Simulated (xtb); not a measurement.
Calculation of the molecule and its ions, with input and output: CH$_{5}$FGeO (part 1 of 2)

- system: CH$_{5}$FGeO, SMILES FC[O][GeH3]
- method: GFN1-xTB (xtb 6.7.1)

The run did not end well.

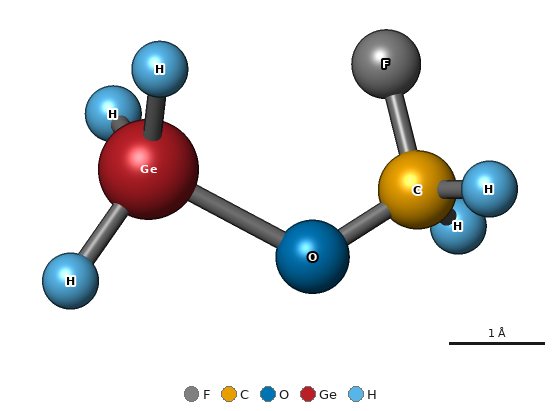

*The structure as given in the input (ball-and-stick view, seen at a tilt). Sticks mark near contacts.*

Bond lengths as drawn: C–F 1.38 Å, C–H 1.10 Å, C–O 1.36 Å, Ge–H 1.49 to 1.50 Å and Ge–O 1.96 Å.

**The input (coord)**
```
$coord
     -0.185028754040      2.874124147192     -1.301125569684  f
      2.120626090615      1.901822261549     -0.548164195327  c
      1.824713876760     -0.468291141217      0.399249997254  o
     -1.573008026138     -1.949989490740      0.616806607078  ge
      3.332242892680      1.901217549190     -2.235047117735  h
      2.863061690458      3.212347328977      0.882301789231  h
     -2.660998945131     -2.120386095398     -1.990864266816  h
     -0.846918557274     -4.428157433313      1.730100958879  h
     -3.162815717525     -0.336276763877      2.315745982161  h
$end
```

**File .CHRG**
```
0
```

**File .UHF**
```
0
```

Run on 1 thread of Arm Neoverse V1, 24 GiB of memory available, shared host.

Launched with:
```bash
xtb coord --vomega --norestart --gfn 2 > run.log 2> xtb.err
```

**Log**
```
* xtb version 6.7.1
   ID    Z sym.   atoms
    1    9 f      1
    2    6 c      2
    3    8 o      3
    4   32 ge     4
    5    1 h      5-9

           -------------------------------------------------
          |                Calculation Setup                |
           -------------------------------------------------

          program call               : xtb coord --vomega --norestart --gfn 2
          coordinate file            : coord
          omp threads                :                     1

           -------------------------------------------------
          |                 G F N 1 - x T B                 |
           -------------------------------------------------

      * Hamiltonian:
        H0-scaling (s, p, d)           1.850000    2.250000    2.000000
        zeta-weighting                 0.000000
      * Dispersion:
        s8                             2.400000
        a1                             0.630000
        a2                             5.000000
        s9                             0.000000
      * Repulsion:
        kExp                           1.500000
        rExp                           1.000000
      * Coulomb:
        alpha                          2.000000
        third order                    atomic
        anisotropic                    false
      * Halogen bond correction:
        rad-scale                      1.300000
        damping                        0.440000

          ...................................................
          :                      SETUP                      :
          :.................................................:
          :  # basis functions                  32          :
          :  # atomic orbitals                  31          :
          :  # shells                           19          :
          :  # electrons                        26          :
          :  # halogen bonds                     0          :
          :  max. iterations                   250          :
          :  Hamiltonian                  GFN1-xTB          :
          :  restarted?                      false          :
          :  GBSA solvation                  false          :
          :  PC potential                    false          :
          :  electronic temp.          300.0000000     K    :
          :  accuracy                    1.0000000          :
          :  -> integral cutoff          0.2500000E+02      :
          :  -> integral neglect         0.1000000E-07      :
          :  -> SCF convergence          0.1000000E-05 Eh   :
          :  -> wf. convergence          0.2000000E-04 e    :
          :  Broyden damping             0.4000000          :
          :  net charge                          0          :
          :  unpaired electrons                  0          :
          ...................................................

 iter      E             dE          RMSdq      gap      omega  full diag
   1    -16.2586105 -0.162586E+02  0.593E+00    6.60       0.0  T
   2    -16.3552999 -0.966894E-01  0.326E+00    4.35       1.0  T
   3    -16.3581237 -0.282379E-02  0.221E+00    7.19       1.0  T
   4    -16.3992010 -0.410773E-01  0.496E-01    5.61       1.0  T
   5    -16.4010651 -0.186405E-02  0.670E-02    5.84       1.0  T
   6    -16.4010842 -0.191425E-04  0.255E-02    5.86       1.3  T
   7    -16.4010904 -0.622222E-05  0.477E-03    5.84       7.0  T
   8    -16.4010907 -0.317570E-06  0.182E-03    5.84      18.3  T
   9    -16.4010907 -0.115724E-07  0.392E-04    5.84      85.1  T
  10    -16.4010908 -0.131395E-08  0.160E-04    5.84     208.2  T
  11    -16.4010908 -0.178751E-09  0.477E-05    5.84     699.2  T

   *** convergence criteria satisfied after 11 iterations ***

         #    Occupation            Energy/Eh            Energy/eV
      -------------------------------------------------------------
         1        2.0000           -0.8521772             -23.1889
       ...           ...                  ...                  ...
         7        2.0000           -0.5881457             -16.0043
         8        2.0000           -0.5290567             -14.3964
         9        2.0000           -0.5188763             -14.1193
        10        2.0000           -0.5040748             -13.7166
        11        2.0000           -0.4892484             -13.3131
        12        2.0000           -0.4856907             -13.2163
        13        2.0000           -0.4526090             -12.3161 (HOMO)
        14                         -0.2378446              -6.4721 (LUMO)
        15                         -0.2367639              -6.4427
        16                         -0.2222794              -6.0485
        17                         -0.1956466              -5.3238
        18                         -0.1492842              -4.0622
       ...                                ...                  ...
        31                          0.4999784              13.6051
      -------------------------------------------------------------
                  HL-Gap            0.2147644 Eh            5.8440 eV
             Fermi-level           -0.3452268 Eh           -9.3941 eV

 SCC (total)                   0 d,  0 h,  0 min,  0.006 sec
 SCC setup                      ...        0 min,  0.000 sec (  1.578%)
 Dispersion                     ...        0 min,  0.000 sec (  0.642%)
 classical contributions        ...        0 min,  0.000 sec (  0.146%)
 integral evaluation            ...        0 min,  0.001 sec ( 21.888%)
 iterations                     ...        0 min,  0.002 sec ( 36.392%)
 molecular gradient             ...        0 min,  0.002 sec ( 36.678%)
 printout                       ...        0 min,  0.000 sec (  2.455%)

         :::::::::::::::::::::::::::::::::::::::::::::::::::::
         ::                     SUMMARY                     ::
         :::::::::::::::::::::::::::::::::::::::::::::::::::::
         :: total energy             -16.329874024707 Eh    ::
         :: gradient norm              0.039812010161 Eh/a0 ::
         :: HOMO-LUMO gap              5.844037359571 eV    ::
         ::.................................................::
         :: SCC energy               -16.401090751310 Eh    ::
         :: -> electrostatic           0.082882738937 Eh    ::
         :: repulsion energy           0.073338265045 Eh    ::
         :: dispersion energy         -0.002121538442 Eh    ::
         :: halogen bond corr.         0.000000000000 Eh    ::
         :: add. restraining           0.000000000000 Eh    ::
         :: total charge              -0.000000000000 e     ::
         :::::::::::::::::::::::::::::::::::::::::::::::::::::

           -------------------------------------------------
          |        vertical delta SCC IP calculation        |
           -------------------------------------------------

 iter      E             dE          RMSdq      gap      omega  full diag
   1    -15.7890587 -0.157891E+02  0.158E+00    5.84       0.0  T
   2    -15.7486594  0.403993E-01  0.236E+00    6.18       1.0  T
   3    -15.8302634 -0.816040E-01  0.866E-01    5.68       1.0  T
   4    -15.7718979  0.583655E-01  0.183E+00    6.09       1.0  T
   5    -15.8149562 -0.430582E-01  0.868E-01    6.07       1.0  T
   6    -15.8289233 -0.139671E-01  0.444E-01    5.71       1.0  T
   7    -15.8261569  0.276636E-02  0.511E-01    5.82       1.0  T
   8    -15.8326656 -0.650873E-02  0.107E-01    5.79       1.0  T
   9    -15.8326738 -0.812635E-05  0.108E-01    5.75       1.0  T
  10    -15.8328839 -0.210151E-03  0.567E-02    5.76       1.0  T
  11    -15.8329184 -0.345229E-04  0.392E-02    5.76       1.0  T
  12    -15.8329425 -0.240801E-04  0.174E-02    5.76       1.9  T
  13    -15.8329481 -0.555414E-05  0.533E-03    5.77       6.3  T
  14    -15.8329486 -0.556767E-06  0.148E-03    5.76      22.6  T
  15    -15.8329487 -0.446360E-07  0.197E-04    5.76     169.0  T
  16    -15.8329487 -0.146892E-09  0.120E-04    5.76     278.5  T
     SCC iter.                  ...        0 min,  0.003 sec
     gradient                   ...        0 min,  0.002 sec
------------------------------------------------------------------------
empirical IP shift (eV):    4.8455
delta SCC IP (eV):   10.6144
------------------------------------------------------------------------
           -------------------------------------------------
          |        vertical delta SCC EA calculation        |
           -------------------------------------------------

 iter      E             dE          RMSdq      gap      omega  full diag
   1    -16.2793052 -0.162793E+02  0.334E+00    0.01       0.0  T
   2    -15.9558497  0.323455E+00  0.412E+00    0.90       1.0  T
   3    -16.4992991 -0.543449E+00  0.262E+00    0.33       1.0  T
   4    -16.5006886 -0.138952E-02  0.231E+00    0.36       1.0  T
   5    -16.5061211 -0.543243E-02  0.656E-01    0.34       1.0  T
   6    -16.5069985 -0.877418E-03  0.526E-01    0.38       1.0  T
   7    -16.5073853 -0.386840E-03  0.319E-01    0.40       1.0  T
   8    -16.5075478 -0.162471E-03  0.242E-01    0.43       1.0  T
   9    -16.5077877 -0.239891E-03  0.113E-01    0.48       1.0  T
  10    -16.5078872 -0.995017E-04  0.635E-02    0.52       1.0  T
  11    -16.5079248 -0.376317E-04  0.396E-02    0.53       1.0  T
  12    -16.5079528 -0.280174E-04  0.195E-02    0.55       1.7  T
  13    -16.5079572 -0.435539E-05  0.134E-02    0.56       2.5  T
  14    -16.5079607 -0.349223E-05  0.109E-02    0.56       3.1  T
  15    -16.5079573  0.340168E-05  0.134E-02    0.56       2.5  T
  16    -16.5079634 -0.614183E-05  0.881E-03    0.57       3.8  T
  17    -16.5079706 -0.712768E-05  0.668E-03    0.59       5.0  T
  18    -16.5079745 -0.393173E-05  0.813E-03    0.60       4.1  T
  19    -16.5079690  0.551496E-05  0.680E-03    0.58       4.9  T
  20    -16.5079653  0.363116E-05  0.812E-03    0.57       4.1  T
  21    -16.5079727 -0.736443E-05  0.737E-03    0.59       4.5  T
  22    -16.5082325 -0.259807E-03  0.911E-02    0.66       1.0  T
  23   -121.9214833 -0.105413E+03  0.372E+01    1.40       1.0  T
  24   -144.0676469 -0.221462E+02  0.369E+01    0.65       1.0  T
  25   -148.1785079 -0.411086E+01  0.884E+01    3.04       1.0  T
  26   -147.0536219  0.112489E+01  0.125E+04  396.64       1.0  T
  27   -146.7967455  0.256876E+00  0.236E+0539937.95       1.0  T
  28   -146.8292991 -0.325536E-01  0.359E+06********       1.0  T
  29   -146.8278563  0.144273E-02  0.452E+07********       1.0  T
  30   -146.8279636 -0.107303E-03  0.483E+08********       1.0  T
  31   -146.8279517  0.119667E-04  0.450E+09********       1.0  T
  32   -146.8279531 -0.142453E-05  0.371E+10********       1.0  T
  33   -146.8279529  0.168333E-06  0.275E+11********       1.0  T
  34   -146.8279529 -0.223526E-07  0.184E+12********       1.0  T
  35   -146.8279529  0.359393E-08  0.113E+13********       1.0  T
  36   -146.8279529 -0.293824E-09  0.638E+13********       1.0  T
  37   -146.8279529  0.393811E-09  0.335E+14********       1.0  T
  38   -146.8279529 -0.299082E-09  0.163E+15********       1.0  T
  39   -146.8279529  0.520345E-09  0.747E+15********       1.0  T
  40   -146.8279529 -0.177636E-10  0.321E+16********       1.0  T
  41   -146.8279529 -0.559965E-09  0.130E+17********       1.0  T
  42   -146.8279529  0.532935E-09  0.500E+17********       1.0  T
  43   -146.8279529  0.207706E-09  0.182E+18********       1.0  T
  44   -146.8279529 -0.209533E-08  0.632E+18********       1.0  T
  45   -146.8279529  0.793591E-09  0.209E+19********       1.0  T
  46   -146.8279529 -0.160790E-08  0.662E+19********       1.0  T
  47   -146.8279529  0.246814E-09  0.200E+20********       1.0  T
  48   -146.8279529 -0.216261E-09  0.583E+20********       1.0  T
  49   -146.8279529  0.791829E-09  0.163E+21********       1.0  T
  50   -146.8279529 -0.425331E-09  0.438E+21********       1.0  T
  51   -146.8279529 -0.370335E-10  0.114E+22********       1.0  T
  52   -146.8279529  0.134477E-08  0.284E+22********       1.0  T
  53   -146.8279529 -0.503320E-09  0.687E+22********       1.0  T
  54   -146.8279529  0.554138E-09  0.161E+23********       1.0  T
  55   -146.8279529  0.303771E-09  0.364E+23********       1.0  T
  56   -146.8279529 -0.377213E-09  0.799E+23********       1.0  T
  57   -146.8279529 -0.116259E-08  0.170E+24********       1.0  T
  58   -146.8279529  0.989758E-09  0.353E+24********       1.0  T
  59   -146.8279529  0.550472E-09  0.709E+24********       1.0  T
  60   -146.8279529  0.114625E-09  0.139E+25********       1.0  T
  61   -146.8279529  0.536119E-09  0.264E+25********       1.0  T
  62   -146.8279529  0.512586E-09  0.491E+25********       1.0  T
  63   -146.8279529 -0.140673E-08  0.888E+25********       1.0  T
  64   -146.8279529 -0.972591E-10  0.157E+26********       1.0  T
```

Run time: the xtb run behind this (9 atoms in its input) lasted 0.29 s of wall time on one thread of Arm Neoverse V1. The machine was shared with other jobs, which can slow a run.
